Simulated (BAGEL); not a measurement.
# CHO2 (SMILES [O]C=O) at UHF/STO-3G (density fitting with qzvpp-jkfit)

Aim: the vertical doublet–quartet gap of CHO2 at UHF/STO-3G (density fitting with qzvpp-jkfit), from 2 runs. 

Program for the calculation: BAGEL 1.2.2.

## Step 1: The molecule

CHO2 has 4 atoms, charge 0, and is taken as a doublet. As SMILES, `[O]C=O`. Geometry: relaxed at PBE0-D4/def2-TZVP.

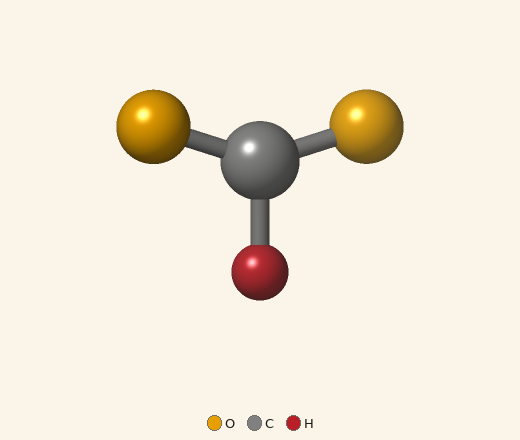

Viewed from a chosen angle; oxygen amber, carbon grey, hydrogen red.

## Step 2: The energy at UHF/STO-3G (density fitting with qzvpp-jkfit)

hf.json

```json
{ "bagel": [

{
  "title": "molecule",
  "basis": "sto-3g",
  "df_basis": "qzvpp-jkfit",
  "angstrom": true,
  "geometry": [
    { "atom": "O", "xyz": [      -1.139100,       0.040200,       0.481900 ] },
    { "atom": "C", "xyz": [      -0.004500,      -0.097700,       0.071000 ] },
    { "atom": "O", "xyz": [       1.014500,      -0.755200,       0.138000 ] },
    { "atom": "H", "xyz": [       0.184800,       0.752600,      -0.711300 ] }
  ]
},

{ "title": "uhf", "nopen": 1 },

{ "title": "print", "file": "orbitals.molden", "orbitals": true }

]}
```

On the command line:

```
$ BAGEL_NUM_THREADS=1 BAGEL hf.json > hf.out
```

The program printed:

```text
* using 1 threads per process

  ===============================================================
  ===============================================================

  *** Geometry ***

  { "atom" : "O", "xyz" : [     -2.152587,      0.075967,      0.910659 ] },
  { "atom" : "C", "xyz" : [     -0.008504,     -0.184626,      0.134171 ] },
  { "atom" : "O", "xyz" : [      1.917127,     -1.427121,      0.260782 ] },
  { "atom" : "H", "xyz" : [      0.349221,      1.422208,     -1.344162 ] },

  Number of auxiliary basis functions:      247

  Since a DF basis is specified, we compute 2- and 3-index integrals:
    o Being stored without compression. Storage requirement is 0.001 GB

  Number of basis functions:       16
  Number of electrons      :       23

    * METHOD: MOLECULE                             0.04

  *** Open-shell HF ***

  === Nuclear Repulsion ===
    63.5390372479

      * DIIS with orbital gradients will be used.

  === UHF iteration (sto-3g) ===
      0       -185.37872577          0.08789042           0.00
      1       -185.49037317          0.03861777           0.00
      2       -185.51013654          0.01579201           0.00
      3       -185.51419713          0.00083591           0.00
      4       -185.51453738          0.00020077           0.00
      5       -185.51460431          0.00005778           0.00
      6       -185.51461629          0.00006347           0.00
      7       -185.51461898          0.00004966           0.00
      8       -185.51462209          0.00006266           0.00
      9       -185.51462190          0.00002733           0.00
     10       -185.51462468          0.00001093           0.00
     11       -185.51462639          0.00000466           0.00
     12       -185.51462682          0.00000287           0.00
     13       -185.51462684          0.00000182           0.00
     14       -185.51462685          0.00000079           0.00
     15       -185.51462685          0.00000029           0.00
     16       -185.51462685          0.00000013           0.00
     17       -185.51462685          0.00000008           0.00
     18       -185.51462685          0.00000004           0.00
     19       -185.51462685          0.00000002           0.00
     20       -185.51462685          0.00000001           0.00
    * SCF iteration converged.

    * S^2 (UHF) is 0.7789

    * Permanent dipole moment:
           (   -0.090632,    -0.407375,     0.374718) a.u.

    * METHOD: UHF                                  0.11

    * METHOD: PRINT                                0.00

  ===============================================================
```

Run time: 0.3 s. Hardware: 1 thread of Arm Neoverse V2, shared host.

## Step 3: The quartet, same level

job.json

```json
{ "bagel" : [

{
  "title" : "molecule",
  "basis" : "sto-3g",
  "df_basis" : "qzvpp-jkfit",
  "angstrom" : true,
  "geometry" : [
    { "atom" : "O", "xyz" : [   -1.139100,    0.040200,    0.481900 ] },
    { "atom" : "C", "xyz" : [   -0.004500,   -0.097700,    0.071000 ] },
    { "atom" : "O", "xyz" : [    1.014500,   -0.755200,    0.138000 ] },
    { "atom" : "H", "xyz" : [    0.184800,    0.752600,   -0.711300 ] }
  ]
},
{
  "title" : "uhf",
  "nopen" : 3
},
{
  "title" : "print",
  "file" : "orbitals.molden",
  "orbitals" : true
}

]}
```

On the command line:

```
$ BAGEL_NUM_THREADS=1 BAGEL job.json > job.out
```

The program printed:

```text
* using 1 threads per process

  ===============================================================
  ===============================================================

  *** Geometry ***

  { "atom" : "O", "xyz" : [     -2.152587,      0.075967,      0.910659 ] },
  { "atom" : "C", "xyz" : [     -0.008504,     -0.184626,      0.134171 ] },
  { "atom" : "O", "xyz" : [      1.917127,     -1.427121,      0.260782 ] },
  { "atom" : "H", "xyz" : [      0.349221,      1.422208,     -1.344162 ] },

  Number of auxiliary basis functions:      247

  Since a DF basis is specified, we compute 2- and 3-index integrals:
    o Being stored without compression. Storage requirement is 0.001 GB

  Number of basis functions:       16
  Number of electrons      :       23

    * METHOD: MOLECULE                             0.04

  *** Open-shell HF ***

  === Nuclear Repulsion ===
    63.5390372479

      * DIIS with orbital gradients will be used.

  === UHF iteration (sto-3g) ===
      0       -185.35316583          0.04807026           0.00
      1       -185.42766775          0.01616693           0.00
      2       -185.43961011          0.00735899           0.00
      3       -185.44231217          0.00261481           0.00
      4       -185.44277442          0.00063990           0.00
      5       -185.44285853          0.00033500           0.00
      6       -185.44288185          0.00012423           0.00
      7       -185.44288339          0.00002395           0.00
      8       -185.44288394          0.00001501           0.00
      9       -185.44288421          0.00000304           0.00
     10       -185.44288422          0.00000078           0.00
     11       -185.44288422          0.00000044           0.00
     12       -185.44288422          0.00000025           0.00
     13       -185.44288422          0.00000023           0.00
     14       -185.44288422          0.00000020           0.00
     15       -185.44288422          0.00000015           0.00
     16       -185.44288422          0.00000012           0.00
     17       -185.44288422          0.00000004           0.00
     18       -185.44288422          0.00000002           0.00
     19       -185.44288422          0.00000001           0.00
    * SCF iteration converged.

    * S^2 (UHF) is 3.7614

    * Permanent dipole moment:
           (   -0.028567,    -0.128432,     0.118184) a.u.

    * METHOD: UHF                                  0.10

    * METHOD: PRINT                                0.00

  ===============================================================
```

Run time: 0.3 s. Hardware: 1 thread of Arm Neoverse V2, shared host.

## Step 4: Summary of results

At UHF/STO-3G (density fitting with qzvpp-jkfit):

| quantity | value |
| --- | --- |
| doublet: total energy | -185.51463 Eh |
| doublet: dipole moment | 1.43 D |
| doublet: ⟨S²⟩ | 0.779 |
| quartet: total energy | -185.44288 Eh |
| quartet: dipole moment | 0.45 D |
| quartet: ⟨S²⟩ | 3.761 |
| vertical energy of the quartet above the doublet | 1.952 eV |

What this shows: At this shape the quartet lies 1.95 eV (188 kJ/mol) above the doublet. In a minimal basis such a difference can be off by several eV, whatever the method.
